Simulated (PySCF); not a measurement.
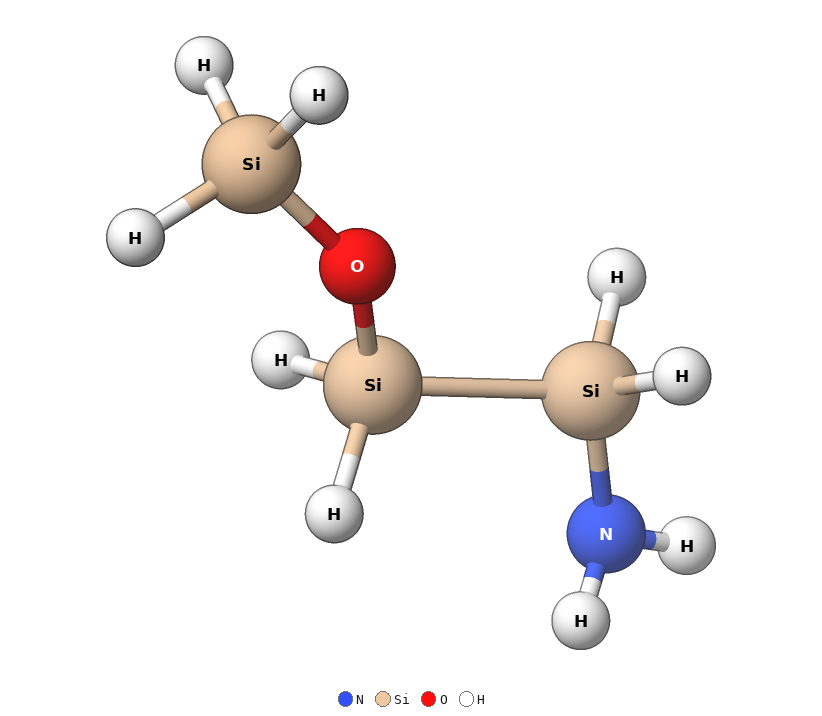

Computed geometry: PBE0-D3(BJ)/def2-SVP optimisation. No frequency run is at hand to confirm it as a minimum. Program: PySCF 2.14.0.

At this fixed geometry, give dipole (D), HOMO–LUMO gap (eV), HOMO energy (eV) at these levels: B3LYP/pcSseg-1; B97-D/pcSseg-1; BLYP/pcSseg-1; BP86/pcSseg-1; KT2/pcSseg-1; KT3/pcSseg-1; LDA/pcSseg-1; OPBE/pcSseg-1; PBE/pcSseg-1.

```csv
level,dipole (D),HOMO–LUMO gap (eV),HOMO energy (eV)
B3LYP/pcSseg-1,1.39,6.39,−7.05
B97-D/pcSseg-1,1.41,4.78,−5.94
BLYP/pcSseg-1,1.44,4.63,−5.79
BP86/pcSseg-1,1.44,4.66,−6.04
KT2/pcSseg-1,1.37,4.47,−6.01
KT3/pcSseg-1,1.37,4.66,−6.03
LDA/pcSseg-1,1.45,4.42,−6.01
OPBE/pcSseg-1,1.42,4.78,−5.92
PBE/pcSseg-1,1.44,4.57,−5.92
```

Cost: 9 timed runs behind this (inputs of 14 atoms) took 14 to 20 s of wall time each (median 19 s), on one thread of Arm Neoverse V1. The hosts were shared with other jobs, which can slow a run.
